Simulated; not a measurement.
**SiH₃F: molecular dynamics (part 1 of 3)**

System: SiH₃F.
Method: RKS PBE0-D4/def2-SVP.

It belongs to a series of runs on one base structure; here: dynamics from the last frame of an earlier run.

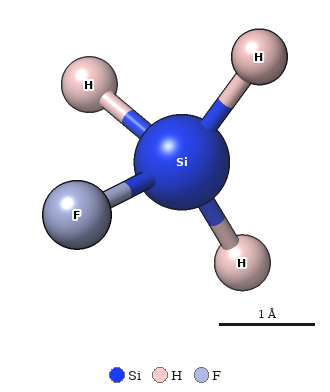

**Figure 1.** The starting structure (ball-and-stick view, seen at a tilt). Bond lengths as drawn: F–Si 1.58 Å and H–Si 1.46 to 1.52 Å.

### Input file
```yaml
crystal:
  periodic: [false, false, false]
  atoms:
    - { symbol: Si, position_ang: [0.005141, -0.029025, 0.015227] }
    - { symbol: H, position_ang: [-0.070482, 0.123761, 1.471963] }
    - { symbol: F, position_ang: [1.491741, 0.022833, -0.530891] }
    - { symbol: H, position_ang: [-0.439041, 1.226988, -0.710144] }
    - { symbol: H, position_ang: [-0.894333, -0.972417, -0.651981] }
basis:
  gaussian: { orbitals: def2-SVP }
hamiltonian:
  xc: pbe0
  dispersion: d4
md:
  timestep: 1.0
  n_steps: 150
  ensemble: nvt_langevin
  temperature: 1500.0
  initial_velocities: maxwell_boltzmann
  seed: 484343
  friction: 0.05
```

Run on 1 thread of Arm Neoverse V1, 24 GiB of memory available, shared host.

Launched with:
```bash
dft run input.yaml --threads 1 --pin off --max-ram 2048MiB --backend cpu --events-out ev --progress --plain --runs-dir out
```

### Output
```
Engine: dft, aarch64-unknown-linux-gnu
Functional definition: PBE0
  parameter a = 0.25
  parameter kappa = 0.804
  parameter beta = 0.06672455060314922
  exchange = (1 - a)*pbe_x(kappa = kappa, mu = beta*pi^2/3) + a*exact_x
  correlation = pbe_c(beta = beta)
471 factors; integrals over basis functions are off by at most 5.0e-4 eV
mean field evaluation 1: about -10632.2023 eV, gradient 2.7e1 eV
mean field evaluation 2: about -10631.0837 eV, gradient 3.9e1 eV
mean field evaluation 4: about -10633.3289 eV, gradient 2.2e-1 eV
mean field evaluation 8: about -10633.3296 eV, gradient 5.7e-3 eV
mean field -10633.32957868 eV, -390.7676544869 hartree, gradient 3.2e-5 eV, S^2 0.000000; 0 other end points of the search recorded, 0 dependent functions left out
the calculation of the forces begins
reference -10633.32959874 eV, -390.7676552242 hartree; 13, 13 occupied and 34, 34 virtual orbitals, 471 factors
md step     0: t =     0.00 fs  T =  1200.0 K  F+E_penalty+E_count = -10633.36807668 eV  E_kin = 0.775560 eV  (21 SCF iters)
these checks for a lower state are left out or cut short: starts, cluster_reference, orbital_swaps, neighbouring_geometries, increment
471 factors; integrals over basis functions are off by at most 4.5e-4 eV
mean field evaluation 16: about -10633.2802 eV, gradient 1.5e-2 eV
mean field -10633.28015270 eV, -390.7658381155 hartree, gradient 2.8e-5 eV, S^2 0.000000; 0 other end points of the search recorded, 0 dependent functions left out
the calculation of the forces begins
reference -10633.28017264 eV, -390.7658388483 hartree; 13, 13 occupied and 34, 34 virtual orbitals, 471 factors
md step     1: t =     1.00 fs  T =  1328.8 K  F+E_penalty+E_count = -10633.31852597 eV  E_kin = 0.858779 eV  (19 SCF iters, 3 dispersion substeps)
[... from here on the SCF iterations and repeated set-up lines of each step are left out, up to the last step ...]
md step     2: t =     2.00 fs  T =  1286.2 K  F+E_penalty+E_count = -10633.27224556 eV  E_kin = 0.831243 eV  (20 SCF iters, 3 dispersion substeps)
md step     3: t =     3.00 fs  T =  1531.4 K  F+E_penalty+E_count = -10633.32089776 eV  E_kin = 0.989766 eV  (21 SCF iters, 3 dispersion substeps)
md step     4: t =     4.00 fs  T =  2489.0 K  F+E_penalty+E_count = -10633.45907997 eV  E_kin = 1.608648 eV  (21 SCF iters, 3 dispersion substeps)
md step     5: t =     5.00 fs  T =  2468.5 K  F+E_penalty+E_count = -10633.56239639 eV  E_kin = 1.595403 eV  (20 SCF iters, 5 dispersion substeps)
md step     6: t =     6.00 fs  T =  1947.5 K  F+E_penalty+E_count = -10633.51927638 eV  E_kin = 1.258639 eV  (21 SCF iters, 5 dispersion substeps)
md step     7: t =     7.00 fs  T =  1518.9 K  F+E_penalty+E_count = -10633.36970453 eV  E_kin = 0.981653 eV  (21 SCF iters, 5 dispersion substeps)
md step     8: t =     8.00 fs  T =  1321.6 K  F+E_penalty+E_count = -10633.22435249 eV  E_kin = 0.854176 eV  (22 SCF iters, 5 dispersion substeps)
md step     9: t =     9.00 fs  T =  1137.0 K  F+E_penalty+E_count = -10633.13346941 eV  E_kin = 0.734867 eV  (21 SCF iters, 5 dispersion substeps)
md step    10: t =    10.00 fs  T =  1226.4 K  F+E_penalty+E_count = -10633.11820494 eV  E_kin = 0.792599 eV  (22 SCF iters, 5 dispersion substeps)
md step    11: t =    11.00 fs  T =  1475.9 K  F+E_penalty+E_count = -10633.14163113 eV  E_kin = 0.953863 eV  (22 SCF iters, 5 dispersion substeps)
md step    12: t =    12.00 fs  T =  1866.4 K  F+E_penalty+E_count = -10633.15447238 eV  E_kin = 1.206261 eV  (21 SCF iters, 5 dispersion substeps)
md step    13: t =    13.00 fs  T =  1789.1 K  F+E_penalty+E_count = -10633.14005484 eV  E_kin = 1.156314 eV  (21 SCF iters, 5 dispersion substeps)
md step    14: t =    14.00 fs  T =  1612.2 K  F+E_penalty+E_count = -10633.08878646 eV  E_kin = 1.041961 eV  (21 SCF iters, 5 dispersion substeps)
md step    15: t =    15.00 fs  T =  1539.3 K  F+E_penalty+E_count = -10633.10382403 eV  E_kin = 0.994825 eV  (21 SCF iters, 5 dispersion substeps)
md step    16: t =    16.00 fs  T =  2075.1 K  F+E_penalty+E_count = -10633.19891187 eV  E_kin = 1.341142 eV  (21 SCF iters, 5 dispersion substeps)
md step    17: t =    17.00 fs  T =  1755.2 K  F+E_penalty+E_count = -10633.15539251 eV  E_kin = 1.134371 eV  (21 SCF iters, 5 dispersion substeps)
md step    18: t =    18.00 fs  T =  1523.1 K  F+E_penalty+E_count = -10633.04655404 eV  E_kin = 0.984369 eV  (21 SCF iters, 5 dispersion substeps)
md step    19: t =    19.00 fs  T =  1515.8 K  F+E_penalty+E_count = -10633.05917647 eV  E_kin = 0.979632 eV  (21 SCF iters, 5 dispersion substeps)
md step    20: t =    20.00 fs  T =  1771.0 K  F+E_penalty+E_count = -10633.23133447 eV  E_kin = 1.144594 eV  (21 SCF iters, 5 dispersion substeps)
md step    21: t =    21.00 fs  T =  2176.2 K  F+E_penalty+E_count = -10633.40769445 eV  E_kin = 1.406482 eV  (21 SCF iters, 5 dispersion substeps)
md step    22: t =    22.00 fs  T =  1887.0 K  F+E_penalty+E_count = -10633.43874143 eV  E_kin = 1.219582 eV  (21 SCF iters, 5 dispersion substeps)
md step    23: t =    23.00 fs  T =  1767.6 K  F+E_penalty+E_count = -10633.36188029 eV  E_kin = 1.142414 eV  (21 SCF iters, 5 dispersion substeps)
md step    24: t =    24.00 fs  T =  1599.6 K  F+E_penalty+E_count = -10633.29234674 eV  E_kin = 1.033803 eV  (21 SCF iters, 5 dispersion substeps)
md step    25: t =    25.00 fs  T =  1767.9 K  F+E_penalty+E_count = -10633.25241315 eV  E_kin = 1.142589 eV  (20 SCF iters, 5 dispersion substeps)
md step    26: t =    26.00 fs  T =  1700.4 K  F+E_penalty+E_count = -10633.19684733 eV  E_kin = 1.098952 eV  (21 SCF iters, 5 dispersion substeps)
md step    27: t =    27.00 fs  T =  1252.7 K  F+E_penalty+E_count = -10633.14848387 eV  E_kin = 0.809613 eV  (22 SCF iters, 5 dispersion substeps)
md step    28: t =    28.00 fs  T =  1258.2 K  F+E_penalty+E_count = -10633.14366311 eV  E_kin = 0.813143 eV  (21 SCF iters, 5 dispersion substeps)
md step    29: t =    29.00 fs  T =  1427.6 K  F+E_penalty+E_count = -10633.18344533 eV  E_kin = 0.922690 eV  (20 SCF iters, 5 dispersion substeps)
md step    30: t =    30.00 fs  T =  1689.6 K  F+E_penalty+E_count = -10633.28192571 eV  E_kin = 1.091990 eV  (21 SCF iters, 5 dispersion substeps)
md step    31: t =    31.00 fs  T =  1712.6 K  F+E_penalty+E_count = -10633.37387925 eV  E_kin = 1.106849 eV  (20 SCF iters, 5 dispersion substeps)
md step    32: t =    32.00 fs  T =  1267.0 K  F+E_penalty+E_count = -10633.33930122 eV  E_kin = 0.818878 eV  (21 SCF iters, 5 dispersion substeps)
md step    33: t =    33.00 fs  T =   899.1 K  F+E_penalty+E_count = -10633.23470919 eV  E_kin = 0.581060 eV  (20 SCF iters, 5 dispersion substeps)
md step    34: t =    34.00 fs  T =   720.3 K  F+E_penalty+E_count = -10633.16146379 eV  E_kin = 0.465511 eV  (20 SCF iters, 5 dispersion substeps)
md step    35: t =    35.00 fs  T =   897.8 K  F+E_penalty+E_count = -10633.25643724 eV  E_kin = 0.580280 eV  (21 SCF iters, 5 dispersion substeps)
md step    36: t =    36.00 fs  T =   916.8 K  F+E_penalty+E_count = -10633.42547026 eV  E_kin = 0.592507 eV  (20 SCF iters, 5 dispersion substeps)
md step    37: t =    37.00 fs  T =  1100.3 K  F+E_penalty+E_count = -10633.51911320 eV  E_kin = 0.711106 eV  (21 SCF iters, 5 dispersion substeps)
md step    38: t =    38.00 fs  T =  1189.5 K  F+E_penalty+E_count = -10633.53176685 eV  E_kin = 0.768799 eV  (21 SCF iters, 5 dispersion substeps)
md step    39: t =    39.00 fs  T =   919.8 K  F+E_penalty+E_count = -10633.49535986 eV  E_kin = 0.594455 eV  (22 SCF iters, 5 dispersion substeps)
md step    40: t =    40.00 fs  T =   816.4 K  F+E_penalty+E_count = -10633.43704586 eV  E_kin = 0.527621 eV  (21 SCF iters, 5 dispersion substeps)
md step    41: t =    41.00 fs  T =   727.7 K  F+E_penalty+E_count = -10633.39379196 eV  E_kin = 0.470283 eV  (21 SCF iters, 5 dispersion substeps)
md step    42: t =    42.00 fs  T =  1006.8 K  F+E_penalty+E_count = -10633.40300952 eV  E_kin = 0.650720 eV  (21 SCF iters, 5 dispersion substeps)
md step    43: t =    43.00 fs  T =  1030.6 K  F+E_penalty+E_count = -10633.44873572 eV  E_kin = 0.666056 eV  (21 SCF iters, 5 dispersion substeps)
md step    44: t =    44.00 fs  T =  1360.2 K  F+E_penalty+E_count = -10633.50950399 eV  E_kin = 0.879066 eV  (20 SCF iters, 5 dispersion substeps)
md step    45: t =    45.00 fs  T =  1213.3 K  F+E_penalty+E_count = -10633.54125956 eV  E_kin = 0.784174 eV  (21 SCF iters, 5 dispersion substeps)
md step    46: t =    46.00 fs  T =  1423.4 K  F+E_penalty+E_count = -10633.49573999 eV  E_kin = 0.919962 eV  (21 SCF iters, 5 dispersion substeps)
md step    47: t =    47.00 fs  T =   981.6 K  F+E_penalty+E_count = -10633.38245498 eV  E_kin = 0.634395 eV  (21 SCF iters, 5 dispersion substeps)
md step    48: t =    48.00 fs  T =   814.8 K  F+E_penalty+E_count = -10633.35274634 eV  E_kin = 0.526614 eV  (21 SCF iters, 5 dispersion substeps)
md step    49: t =    49.00 fs  T =   970.4 K  F+E_penalty+E_count = -10633.44116030 eV  E_kin = 0.627187 eV  (20 SCF iters, 5 dispersion substeps)
md step    50: t =    50.00 fs  T =   789.1 K  F+E_penalty+E_count = -10633.55853562 eV  E_kin = 0.509978 eV  (20 SCF iters, 5 dispersion substeps)
md step    51: t =    51.00 fs  T =  1089.4 K  F+E_penalty+E_count = -10633.66513780 eV  E_kin = 0.704049 eV  (20 SCF iters, 5 dispersion substeps)
md step    52: t =    52.00 fs  T =  1097.9 K  F+E_penalty+E_count = -10633.71196011 eV  E_kin = 0.709549 eV  (19 SCF iters, 5 dispersion substeps)
md step    53: t =    53.00 fs  T =  1282.7 K  F+E_penalty+E_count = -10633.71116472 eV  E_kin = 0.828991 eV  (20 SCF iters, 5 dispersion substeps)
md step    54: t =    54.00 fs  T =  1238.4 K  F+E_penalty+E_count = -10633.67272349 eV  E_kin = 0.800395 eV  (20 SCF iters, 5 dispersion substeps)
md step    55: t =    55.00 fs  T =   768.6 K  F+E_penalty+E_count = -10633.62530326 eV  E_kin = 0.496763 eV  (21 SCF iters, 5 dispersion substeps)
md step    56: t =    56.00 fs  T =   786.1 K  F+E_penalty+E_count = -10633.59152834 eV  E_kin = 0.508038 eV  (20 SCF iters, 5 dispersion substeps)
md step    57: t =    57.00 fs  T =   714.9 K  F+E_penalty+E_count = -10633.56126956 eV  E_kin = 0.462033 eV  (21 SCF iters, 5 dispersion substeps)
md step    58: t =    58.00 fs  T =   676.0 K  F+E_penalty+E_count = -10633.53078014 eV  E_kin = 0.436892 eV  (20 SCF iters, 5 dispersion substeps)
md step    59: t =    59.00 fs  T =   725.3 K  F+E_penalty+E_count = -10633.48784735 eV  E_kin = 0.468744 eV  (21 SCF iters, 5 dispersion substeps)
md step    60: t =    60.00 fs  T =   716.8 K  F+E_penalty+E_count = -10633.44528957 eV  E_kin = 0.463255 eV  (21 SCF iters, 5 dispersion substeps)
md step    61: t =    61.00 fs  T =   765.4 K  F+E_penalty+E_count = -10633.42584021 eV  E_kin = 0.494660 eV  (20 SCF iters, 5 dispersion substeps)
md step    62: t =    62.00 fs  T =  1035.8 K  F+E_penalty+E_count = -10633.41838796 eV  E_kin = 0.669448 eV  (21 SCF iters, 5 dispersion substeps)
md step    63: t =    63.00 fs  T =  1031.2 K  F+E_penalty+E_count = -10633.43112269 eV  E_kin = 0.666442 eV  (20 SCF iters, 5 dispersion substeps)
md step    64: t =    64.00 fs  T =  1304.8 K  F+E_penalty+E_count = -10633.46194258 eV  E_kin = 0.843272 eV  (21 SCF iters, 5 dispersion substeps)
md step    65: t =    65.00 fs  T =  1367.3 K  F+E_penalty+E_count = -10633.46875043 eV  E_kin = 0.883681 eV  (21 SCF iters, 3 dispersion substeps)
md step    66: t =    66.00 fs  T =  1617.3 K  F+E_penalty+E_count = -10633.45977097 eV  E_kin = 1.045247 eV  (21 SCF iters, 3 dispersion substeps)
md step    67: t =    67.00 fs  T =  1824.3 K  F+E_penalty+E_count = -10633.45151627 eV  E_kin = 1.179024 eV  (21 SCF iters, 3 dispersion substeps)
md step    68: t =    68.00 fs  T =  1773.4 K  F+E_penalty+E_count = -10633.43821578 eV  E_kin = 1.146175 eV  (21 SCF iters, 3 dispersion substeps)
md step    69: t =    69.00 fs  T =  1581.6 K  F+E_penalty+E_count = -10633.41538834 eV  E_kin = 1.022170 eV  (21 SCF iters, 3 dispersion substeps)
md step    70: t =    70.00 fs  T =  1532.8 K  F+E_penalty+E_count = -10633.40355090 eV  E_kin = 0.990653 eV  (19 SCF iters, 3 dispersion substeps)
md step    71: t =    71.00 fs  T =  1613.8 K  F+E_penalty+E_count = -10633.41209128 eV  E_kin = 1.043017 eV  (20 SCF iters, 3 dispersion substeps)
md step    72: t =    72.00 fs  T =  1574.2 K  F+E_penalty+E_count = -10633.42766840 eV  E_kin = 1.017403 eV  (21 SCF iters, 3 dispersion substeps)
md step    73: t =    73.00 fs  T =  1787.6 K  F+E_penalty+E_count = -10633.44643640 eV  E_kin = 1.155328 eV  (21 SCF iters, 3 dispersion substeps)
md step    74: t =    74.00 fs  T =  1605.2 K  F+E_penalty+E_count = -10633.45976756 eV  E_kin = 1.037446 eV  (21 SCF iters, 3 dispersion substeps)
md step    75: t =    75.00 fs  T =  1614.3 K  F+E_penalty+E_count = -10633.41967094 eV  E_kin = 1.043318 eV  (21 SCF iters, 3 dispersion substeps)
md step    76: t =    76.00 fs  T =   973.1 K  F+E_penalty+E_count = -10633.36161105 eV  E_kin = 0.628926 eV  (21 SCF iters, 3 dispersion substeps)
md step    77: t =    77.00 fs  T =   824.9 K  F+E_penalty+E_count = -10633.31188778 eV  E_kin = 0.533157 eV  (21 SCF iters, 3 dispersion substeps)
md step    78: t =    78.00 fs  T =   689.5 K  F+E_penalty+E_count = -10633.25707208 eV  E_kin = 0.445613 eV  (21 SCF iters, 3 dispersion substeps)
md step    79: t =    79.00 fs  T =   742.9 K  F+E_penalty+E_count = -10633.23586869 eV  E_kin = 0.480115 eV  (21 SCF iters, 3 dispersion substeps)
md step    80: t =    80.00 fs  T =  1285.9 K  F+E_penalty+E_count = -10633.27864074 eV  E_kin = 0.831080 eV  (20 SCF iters, 3 dispersion substeps)
md step    81: t =    81.00 fs  T =  1845.6 K  F+E_penalty+E_count = -10633.36865762 eV  E_kin = 1.192799 eV  (21 SCF iters, 3 dispersion substeps)
md step    82: t =    82.00 fs  T =  1944.9 K  F+E_penalty+E_count = -10633.46034782 eV  E_kin = 1.257014 eV  (21 SCF iters, 3 dispersion substeps)
md step    83: t =    83.00 fs  T =  1755.7 K  F+E_penalty+E_count = -10633.48868662 eV  E_kin = 1.134734 eV  (20 SCF iters, 3 dispersion substeps)
md step    84: t =    84.00 fs  T =  1584.4 K  F+E_penalty+E_count = -10633.43416735 eV  E_kin = 1.024021 eV  (21 SCF iters, 3 dispersion substeps)
md step    85: t =    85.00 fs  T =  1675.9 K  F+E_penalty+E_count = -10633.31369404 eV  E_kin = 1.083126 eV  (21 SCF iters, 3 dispersion substeps)
md step    86: t =    86.00 fs  T =  1466.6 K  F+E_penalty+E_count = -10633.18042704 eV  E_kin = 0.947845 eV  (20 SCF iters, 3 dispersion substeps)
md step    87: t =    87.00 fs  T =  1561.5 K  F+E_penalty+E_count = -10633.16721857 eV  E_kin = 1.009200 eV  (21 SCF iters, 3 dispersion substeps)
md step    88: t =    88.00 fs  T =  1536.6 K  F+E_penalty+E_count = -10633.31303564 eV  E_kin = 0.993086 eV  (21 SCF iters, 3 dispersion substeps)
md step    89: t =    89.00 fs  T =  2095.9 K  F+E_penalty+E_count = -10633.47578899 eV  E_kin = 1.354573 eV  (21 SCF iters, 3 dispersion substeps)
md step    90: t =    90.00 fs  T =  1818.8 K  F+E_penalty+E_count = -10633.52331897 eV  E_kin = 1.175481 eV  (21 SCF iters, 5 dispersion substeps)
md step    91: t =    91.00 fs  T =  2055.0 K  F+E_penalty+E_count = -10633.48418535 eV  E_kin = 1.328136 eV  (20 SCF iters, 5 dispersion substeps)
md step    92: t =    92.00 fs  T =  2247.7 K  F+E_penalty+E_count = -10633.39084578 eV  E_kin = 1.452705 eV  (21 SCF iters, 5 dispersion substeps)
md step    93: t =    93.00 fs  T =  2043.5 K  F+E_penalty+E_count = -10633.23481645 eV  E_kin = 1.320714 eV  (21 SCF iters, 5 dispersion substeps)
md step    94: t =    94.00 fs  T =  1550.9 K  F+E_penalty+E_count = -10633.06424935 eV  E_kin = 1.002359 eV  (21 SCF iters, 5 dispersion substeps)
```

The PBE0-D4/def2-SVP dynamics run behind this (5 atoms in its input) took 2 min (wall time) on one thread of Arm Neoverse V1. The machine was shared with other jobs. The program was a development build.
